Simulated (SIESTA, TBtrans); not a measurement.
# Green-function transport: 21 atomic layers of InAs(001), As-terminated, between W(100) leads (relaxed at zero bias, lead layers held)

A study of how the conductance of 21 atomic layers of InAs(001), As-terminated, between W(100) leads (relaxed at zero bias, lead layers held) changes with the level of theory. The current runs along the third cell vector; the first and last atoms are layers of the leads.

Main program and level: SIESTA 5.4.2 and TBtrans 5.4.2; PBE, numerical atomic orbitals (DZP), PseudoDojo norm-conserving files converted to PSML; other levels are named step by step, in the first sound run; inputs show where later runs differ.

## (1) The starting structure

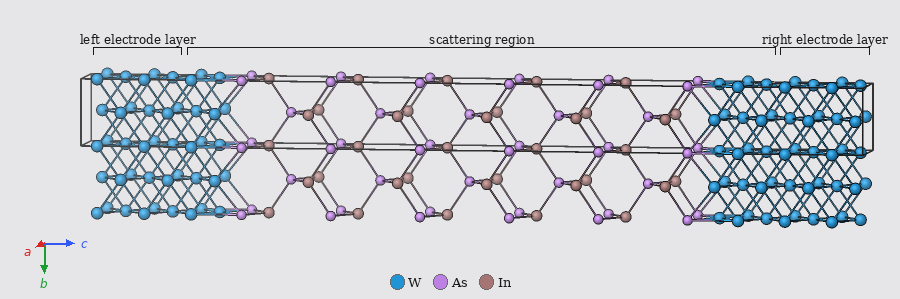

Start, viewed from the side, with the c axis across the page; tungsten blue, arsenic purple, indium brown. 1×2×1 cells are drawn. Some periodic images of atoms are drawn too.

The cell holds 47 atoms: 26 W, 11 As and 10 In. Cell: a = 4.497 Å, b = 4.497 Å, c = 52.896 Å, α = 90.0°, β = 90.0°, γ = 90.0°. Regions: left electrode layer, 8 atoms (8 W); scattering region, 31 atoms (10 W, 11 As and 10 In); right electrode layer, 8 atoms (8 W). The structure's axis is c.

## (2) Relaxing the channel

The cell was put together by a script, and a conductance hangs on how the channel binds, so the channel relaxes first, in a cell of fixed length. The input lists the atoms that are held; the electrode layers are among them, since they must match the electrode run.

RELAX.fdf

```
SystemLabel RELAX
NumberOfAtoms 47
NumberOfSpecies 3
%block ChemicalSpeciesLabel
  1 74 W
  2 33 As
  3 49 In
%endblock ChemicalSpeciesLabel
LatticeConstant 1.0 Ang
%block LatticeVectors
  4.497199 0.000000 0.000000
  0.000000 4.497199 0.000000
  0.000000 0.000000 52.895923
%endblock LatticeVectors
AtomicCoordinatesFormat Ang
%block AtomicCoordinatesAndAtomicSpecies
  0.000000 0.000000 0.795000 1
  2.248600 2.248600 0.795000 1
  2.248600 0.000000 2.385000 1
  0.000000 2.248600 2.385000 1
  0.000000 0.000000 3.975000 1
  2.248600 2.248600 3.975000 1
  2.248600 0.000000 5.565000 1
  0.000000 2.248600 5.565000 1
  0.000000 0.000000 7.155000 1
  2.248600 2.248600 7.155000 1
  2.248600 0.000000 8.745000 1
  0.000000 2.248600 8.745000 1
  0.000000 0.000000 10.560461 2
  2.248600 0.000000 12.069711 3
  2.248600 2.248600 13.578961 2
  0.000000 2.248600 15.088211 3
  0.000000 0.000000 16.597461 2
  2.248600 0.000000 18.106711 3
  2.248600 2.248600 19.615961 2
  0.000000 2.248600 21.125211 3
  0.000000 0.000000 22.634461 2
  2.248600 0.000000 24.143711 3
  2.248600 2.248600 25.652961 2
  0.000000 2.248600 27.162211 3
  0.000000 0.000000 28.671461 2
  2.248600 0.000000 30.180711 3
  2.248600 2.248600 31.689961 2
  0.000000 2.248600 33.199211 3
  0.000000 0.000000 34.708461 2
  2.248600 0.000000 36.217711 3
  2.248600 2.248600 37.726961 2
  0.000000 2.248600 39.236211 3
  0.000000 0.000000 40.745461 2
  2.248600 0.000000 42.560923 1
  0.000000 2.248600 42.560923 1
  0.000000 0.000000 44.150923 1
  2.248600 2.248600 44.150923 1
  2.248600 0.000000 45.740923 1
  0.000000 2.248600 45.740923 1
  0.000000 0.000000 47.330923 1
  2.248600 2.248600 47.330923 1
  2.248600 0.000000 48.920923 1
  0.000000 2.248600 48.920923 1
  0.000000 0.000000 50.510923 1
  2.248600 2.248600 50.510923 1
  2.248600 0.000000 52.100923 1
  0.000000 2.248600 52.100923 1
%endblock AtomicCoordinatesAndAtomicSpecies
XC.Functional GGA
XC.Authors PBE
PAO.BasisSize DZP
PAO.EnergyShift 0.01 Ry
PAO.SplitNorm 0.15
Mesh.Cutoff 200 Ry
ElectronicTemperature 1200 K
Spin non-polarized
MaxSCFIterations 100
SCF.MustConverge false
SCF.DM.Tolerance 0.001
SCF.H.Tolerance 0.01 eV
SCF.Mixer.Method Pulay
SCF.Mixer.Weight 0.1
SCF.Mixer.History 8
WriteMullikenPop 1
%block kgrid.MonkhorstPack
  3 0 0 0.0
  0 3 0 0.0
  0 0 1 0.0
%endblock kgrid.MonkhorstPack
MD.TypeOfRun Broyden
MD.Steps 14
MD.MaxForceTol 0.1 eV/Ang
MD.MaxDispl 0.15 Ang
Geometry.Must.Converge false
WriteForces true
WriteMDXmol true
%block Geometry.Constraints
  atom [1 -- 8]
  atom [40 -- 47]
%endblock Geometry.Constraints
```

Run with:

```sh
$ OMP_NUM_THREADS=1 mpirun -n 4 siesta RELAX.fdf > relax.out
```

Output:

```text
[set-up: chosen lines alone; mixer, timer, moment and ruler lines and repeats of a warning are left out throughout]
                           *  WELCOME TO SIESTA  *
reinit: Reading from file RELAX.fdf
reinit: System Label: RELAX
Semicore shell(s) with  8 electrons included in the valence for W
Semicore shell(s) with 10 electrons included in the valence for As
Semicore shell(s) with 10 electrons included in the valence for In
%block PAO.Basis                 # Define Basis set
# WARNING: This information might be incomplete!
W                     5                    # Species label, number of l-shells
 n=5   0   1                         # n, l, Nzeta
   2.777
   1.000
 n=6   0   2                         # n, l, Nzeta
   6.681      4.937
   1.000      1.000
 n=5   1   1                         # n, l, Nzeta
   3.293
   1.000
 n=6   1   1                         # n, l, Nzeta
   6.681
   1.000
 n=5   2   2                         # n, l, Nzeta
   5.647      3.913
   1.000      1.000
As                    4                    # Species label, number of l-shells
 n=4   0   2                         # n, l, Nzeta
   4.878      3.442
   1.000      1.000
 n=4   1   2                         # n, l, Nzeta
   6.330      4.543
   1.000      1.000
 n=3   2   1                         # n, l, Nzeta
   2.547
   1.000
 n=4   2   1                         # n, l, Nzeta
   6.330
   1.000
In                    4                    # Species label, number of l-shells
 n=5   0   2                         # n, l, Nzeta
   6.130      4.466
   1.000      1.000
 n=5   1   2                         # n, l, Nzeta
   8.345      6.217
   1.000      1.000
 n=4   2   1                         # n, l, Nzeta
   3.597
   1.000
 n=5   2   1                         # n, l, Nzeta
   8.345
   1.000
%endblock PAO.Basis
siesta: System type = bulk
initatomlists: Number of atoms, orbitals, and projectors:     47   872  1210
redata: Spin configuration                          = none
redata: Mesh Cutoff                                 =   200.0000 Ry
redata: Max. number of SCF Iter                     =      100
Total number of electrons:   659.000000
siesta: k-grid: Number of k-points = 5
  [ 1 -- 8 ]
  [ 40 -- 47 ]
                        Begin Broyden opt. move =      0
Attempting to read DM from file... Failed...
InitMesh: MESH = 40 x 40 x 450 = 720000
InitMesh: Mesh cutoff (required, used) =   200.000   200.024 Ry
[...]
iscf     Eharris(eV)        E_KS(eV)     FreeEng(eV)     dDmax    Ef(eV) dHmax(eV)
   scf:    1  -102453.344895  -103124.185227  -103125.025161  1.174990 -2.504921128.177944
   scf:    2   757164.790359   177806.113363   177804.312440  3.743388 -6.970266**********
   scf:    3   -90783.721543  -103267.754691  -103268.394893  3.789261 -2.929596100.299658
   scf:    4  -103461.383346  -103387.787406  -103388.535309  0.190327 -2.841660 51.831871
   scf:    5  -103407.327084  -103402.737592  -103403.370772  0.090673 -2.908859 49.964784
   scf:    6  -103407.204537  -103407.795608  -103408.438913  0.038348 -2.918911 46.969441
   scf:    7  -103440.708433  -103428.309733  -103429.005590  0.065654 -2.951941 29.565866
   scf:    8  -103446.830857  -103443.407129  -103444.126385  0.108481 -3.149074 10.611719
   scf:    9  -103451.098815  -103449.313012  -103449.988098  0.092636 -3.421251  3.937497
   scf:   10  -103449.121625  -103449.486597  -103450.177455  0.026353 -3.459507  4.274610
   scf:   11  -103449.726334  -103449.692502  -103450.386598  0.013619 -3.496221  1.916076
   scf:   12  -103449.665106  -103449.739795  -103450.429931  0.006463 -3.517212  1.607488
[... 116 or more further cycles, with the geometry moves between them ...]
   scf:    5  -103447.392219  -103449.073457  -103449.605383  0.068273 -3.381189 11.707684
   scf:    6  -103450.200502  -103449.918787  -103450.459982  0.013405 -3.382040  7.939896
   scf:    7  -103450.245751  -103450.097392  -103450.639341  0.003010 -3.385804  7.243574
   scf:    8  -103450.674086  -103450.399574  -103450.943007  0.001449 -3.394861  6.240782
   scf:    9  -103451.328685  -103450.945606  -103451.492504  0.005477 -3.422931  3.486171
   scf:   10  -103451.002065  -103450.974357  -103451.521328  0.000581 -3.425662  3.255003
   scf:   11  -103451.176625  -103451.172282  -103451.722698  0.006861 -3.459516  0.130128
   scf:   12  -103451.173243  -103451.172814  -103451.723103  0.000737 -3.460224  0.077356
   scf:   13  -103451.173250  -103451.173047  -103451.723313  0.000534 -3.460549  0.057475
   scf:   14  -103451.173372  -103451.173254  -103451.723525  0.001116 -3.461038  0.017643
   scf:   15  -103451.173266  -103451.173262  -103451.723535  0.000165 -3.461144  0.015986
   scf:   16  -103451.173261  -103451.173263  -103451.723542  0.000109 -3.461182  0.004828
SCF Convergence by DM+H criterion
max |DM_out - DM_in|         :     0.0001091804
max |H_out - H_in|      (eV) :     0.0048282026
SCF cycle converged after 16 iterations
[...]
siesta: E_KS(eV) =          -103451.1733
[...]
Max    0.097406    constrained
[...]
outcoor: Relaxed atomic coordinates (Ang):
[...]
siesta: Final energy (eV):
siesta:  Band Struct. =  -18396.048412
siesta:       Kinetic =   48560.258320
siesta:       Hartree =  241309.665081
siesta:         Edftu =       0.000000
siesta:       Eso     =       0.000000
siesta:    Ext. field =       0.000000
siesta:         Exch. =  -22792.418148
siesta:         Corr. =   -1480.075153
siesta:     Bulk bias =       0.000000
siesta:   Exch.-corr. =  -24272.493301
siesta:  Ion-electron = -533573.108682
siesta:       Ion-ion =  164524.505318
siesta:       Ekinion =       0.000000
siesta: D3 dispersion =       0.000000
siesta:         Total = -103451.173263
siesta:         Fermi =      -3.461182
[...]
WARNING: BASIS_ENTHALPY and BASIS_HARRIS_ENTHALPY files are deprecated. They will be removed in future releases.
[...]
Job completed
Job completed
```

Elapsed: 17 min, on 4 MPI ranks of Arm Neoverse V1, shared host; peak memory 1.4 GiB.

Step by step:

```csv
step,energy less that of the first step (eV)
1,0.0000
2,-0.2514
3,-0.8990
4,-1.2430
5,-1.2082
6,-1.3297
7,-1.3317
8,-1.3432
```

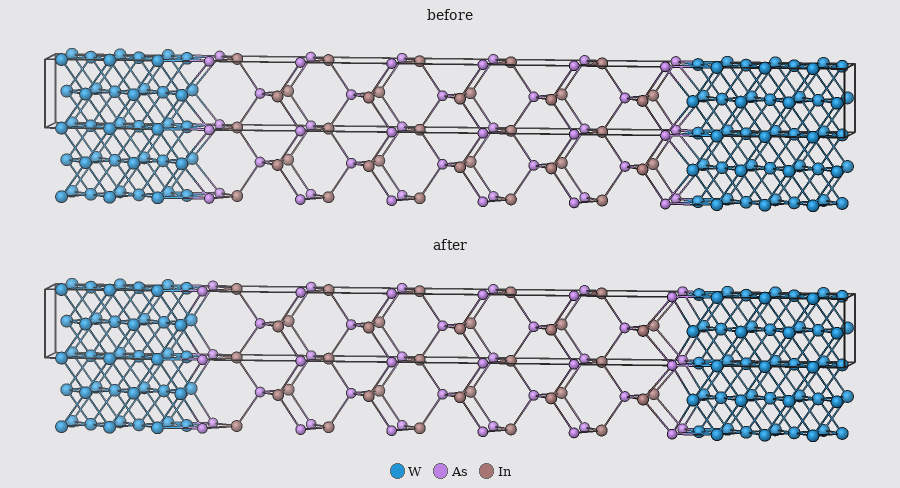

Before and after, at one scale.

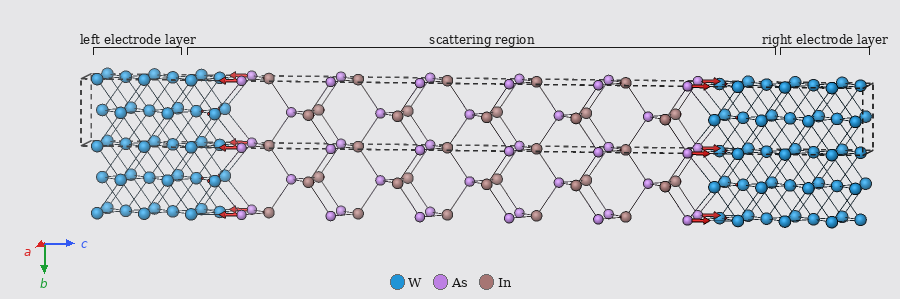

Displacements in the relaxation, exaggerated; the longest in the cell stands for 0.45 Å. 1×2×1 cells are drawn. Some periodic images of atoms are drawn too.

The atoms that moved most (Å):

```csv
atom,dx,dy,dz,length
As33,0.000,0.000,0.448,0.448
As13,0.000,0.000,-0.445,0.445
W12,0.000,0.000,-0.067,0.067
W37,0.000,0.000,-0.066,0.066
W34,0.000,0.000,0.063,0.063
W10,0.000,0.000,0.061,0.061
In16,0.000,0.000,0.039,0.039
In30,0.000,0.000,-0.035,0.035
```

This step gave:

| Quantity | Value |
| --- | --- |
| free energy | -103451.7235 eV |
| Fermi energy | -3.461 eV |
| orbitals | 872 |
| largest force component on a free atom | 0.09741 eV/Å |
| geometry steps | 9 |

The path lists 8 of the run's 9 geometries; the energy of the last one is missing from the table. From the first geometry to the last the energy changes by -1.35 eV.

## (3) Bulk run of the lead

This step: PBE, numerical atomic orbitals (DZP), PseudoDojo norm-conserving files converted to PSML; periodic bulk run (SIESTA 5.4.2).

System of this step: principal layer of the lead. The cell holds 8 atoms: 8 W. Cell: a = 4.497 Å, b = 4.497 Å, c = 6.360 Å, α = 90.0°, β = 90.0°, γ = 90.0°. The structure's axis is c.

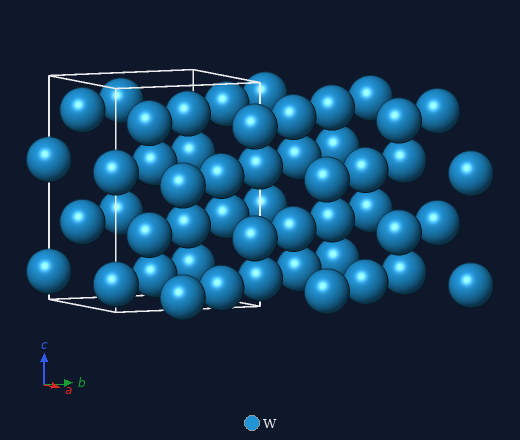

The cell of this step (tungsten blue). 2×2×1 cells are drawn. Some periodic images of atoms are drawn too.

The half-infinite leads enter through self-energies, which come from the Hamiltonian of one bulk principal layer. This run also gives the lead's Fermi level, to which the junction is matched.

ELEC.fdf

```
SystemLabel ELEC
NumberOfAtoms 8
NumberOfSpecies 3
%block ChemicalSpeciesLabel
  1 74 W
  2 33 As
  3 49 In
%endblock ChemicalSpeciesLabel
LatticeConstant 1.0 Ang
%block LatticeVectors
  4.497199 0.000000 0.000000
  0.000000 4.497199 0.000000
  0.000000 0.000000 6.360000
%endblock LatticeVectors
AtomicCoordinatesFormat Ang
%block AtomicCoordinatesAndAtomicSpecies
  0.000000 0.000000 0.795000 1
  2.248600 2.248600 0.795000 1
  2.248600 0.000000 2.385000 1
  0.000000 2.248600 2.385000 1
  0.000000 0.000000 3.975000 1
  2.248600 2.248600 3.975000 1
  2.248600 0.000000 5.565000 1
  0.000000 2.248600 5.565000 1
%endblock AtomicCoordinatesAndAtomicSpecies
XC.Functional GGA
XC.Authors PBE
PAO.BasisSize DZP
PAO.EnergyShift 0.01 Ry
PAO.SplitNorm 0.15
Mesh.Cutoff 300 Ry
ElectronicTemperature 300 K
Spin non-polarized
MaxSCFIterations 200
SCF.MustConverge true
SCF.DM.Tolerance 0.0001
SCF.H.Tolerance 0.001 eV
SCF.Mixer.Method Pulay
SCF.Mixer.Weight 0.05
SCF.Mixer.History 10
WriteMullikenPop 1
%block kgrid.MonkhorstPack
  6 0 0 0.0
  0 6 0 0.0
  0 0 16 0.0
%endblock kgrid.MonkhorstPack
Diag.ParallelOverK true
TS.HS.Save true
TS.DE.Save true
```

Run with:

```sh
$ OMP_NUM_THREADS=1 mpirun -n 4 siesta ELEC.fdf > periodic.lead.out
```

Output:

```text
[set-up: chosen lines alone; mixer, timer, moment and ruler lines and repeats of a warning are left out throughout]
                           *  WELCOME TO SIESTA  *
reinit: Reading from file ELEC.fdf
reinit: System Label: ELEC
Semicore shell(s) with  8 electrons included in the valence for W
Semicore shell(s) with 10 electrons included in the valence for As
Semicore shell(s) with 10 electrons included in the valence for In
%block PAO.Basis                 # Define Basis set
# WARNING: This information might be incomplete!
W                     5                    # Species label, number of l-shells
 n=5   0   1                         # n, l, Nzeta
   2.777
   1.000
 n=6   0   2                         # n, l, Nzeta
   6.681      4.937
   1.000      1.000
 n=5   1   1                         # n, l, Nzeta
   3.293
   1.000
 n=6   1   1                         # n, l, Nzeta
   6.681
   1.000
 n=5   2   2                         # n, l, Nzeta
   5.647      3.913
   1.000      1.000
As                    4                    # Species label, number of l-shells
 n=4   0   2                         # n, l, Nzeta
   4.878      3.442
   1.000      1.000
 n=4   1   2                         # n, l, Nzeta
   6.330      4.543
   1.000      1.000
 n=3   2   1                         # n, l, Nzeta
   2.547
   1.000
 n=4   2   1                         # n, l, Nzeta
   6.330
   1.000
In                    4                    # Species label, number of l-shells
 n=5   0   2                         # n, l, Nzeta
   6.130      4.466
   1.000      1.000
 n=5   1   2                         # n, l, Nzeta
   8.345      6.217
   1.000      1.000
 n=4   2   1                         # n, l, Nzeta
   3.597
   1.000
 n=5   2   1                         # n, l, Nzeta
   8.345
   1.000
%endblock PAO.Basis
siesta: System type = bulk
initatomlists: Number of atoms, orbitals, and projectors:      8   152   256
redata: Spin configuration                          = none
redata: Mesh Cutoff                                 =   300.0000 Ry
redata: Max. number of SCF Iter                     =      200
Total number of electrons:   112.000000
siesta: k-grid: Number of k-points = 312
Attempting to read DM from file... Failed...
InitMesh: MESH = 48 x 48 x 72 = 165888
InitMesh: Mesh cutoff (required, used) =   300.000   314.848 Ry
[...]
iscf     Eharris(eV)        E_KS(eV)     FreeEng(eV)     dDmax    Ef(eV) dHmax(eV)
   scf:    1   -16476.007935   -16500.896190   -16500.900417  1.044238 -1.955937  5.315237
   scf:    2   -16502.315312   -16501.611034   -16501.615949  0.023557 -2.026431  4.903682
   scf:    3   -16508.234701   -16505.693063   -16505.698401  0.251295 -2.965513  0.025599
   scf:    4   -16505.693938   -16505.694057   -16505.699251  0.006399 -2.942671  0.096520
   scf:    5   -16505.695919   -16505.695063   -16505.700224  0.009257 -2.963990  0.009950
   scf:    6   -16505.695061   -16505.695062   -16505.700224  0.000090 -2.963917  0.010441
   scf:    7   -16505.695079   -16505.695072   -16505.700236  0.000881 -2.967606  0.000272
mix: Pulay -- inversion failed, > SVD [rank/size] 3 / 6
   scf:    8   -16505.695073   -16505.695073   -16505.700236  0.000011 -2.967560  0.000140
SCF Convergence by DM+H criterion
max |DM_out - DM_in|         :     0.0000114353
max |H_out - H_in|      (eV) :     0.0001398775
SCF cycle converged after 8 iterations
[...]
siesta: E_KS(eV) =           -16505.6951
[...]
Max    0.000010    constrained
[...]
siesta: Final energy (eV):
siesta:  Band Struct. =   -3528.799060
siesta:       Kinetic =    4407.123558
siesta:       Hartree =    1755.993814
siesta:         Edftu =       0.000000
siesta:       Eso     =       0.000000
siesta:    Ext. field =       0.000000
siesta:         Exch. =   -3359.629701
siesta:         Corr. =    -244.122887
siesta:     Bulk bias =       0.000000
siesta:   Exch.-corr. =   -3603.752589
siesta:  Ion-electron =   -8968.692188
siesta:       Ion-ion =  -10096.367668
siesta:       Ekinion =       0.000000
siesta: D3 dispersion =       0.000000
siesta:         Total =  -16505.695073
siesta:         Fermi =      -2.967560
[...]
WARNING: BASIS_ENTHALPY and BASIS_HARRIS_ENTHALPY files are deprecated. They will be removed in future releases.
[...]
Mulliken Atomic Populations:
Atom #   charge [q] valence [e]  Species
     1     0.000002   13.999998  W
     2    -0.000002   14.000002  W
     3     0.000000   14.000000  W
     4     0.000000   14.000000  W
     5     0.000002   13.999998  W
     6    -0.000002   14.000002  W
     7     0.000000   14.000000  W
     8     0.000000   14.000000  W
--------------------
 Total     0.000000
[...]
Job completed
Job completed
```

Wall time 25 s (4 MPI ranks); peak memory 0.88 GiB.

This step gave:

- free energy: -16505.7002 eV
- Fermi energy: -2.968 eV
- orbitals: 152
- largest coupling past the next principal layer: 0 eV

SIESTA lists orbital radii in bohr. The longest on the lead's atoms, 6.68 bohr, is 3.54 Å, so two such orbitals overlap up to 7.07 Å; the nearest atoms of layers two apart are 8.26 Å apart. The projectors of the pseudopotentials let the Hamiltonian reach a little farther than the overlap.

The open system couples each principal layer to its neighbours alone. The stored Hamiltonian has no element past the next layer.

[end of part 1 of 3]

[Logs are printed without paths, hosts, clocks, repeated set-up lines and the standing remarks that a program may print on its own settings, such as how far it seeks lower states.]

[Hosts, paths, dates, database ids (printed as entryN), source tags and the programs' standing remarks are cut or masked in the printed files.]

[The hand estimate by Mott's formula is printed only where it lies within 25 % of the full integral.]
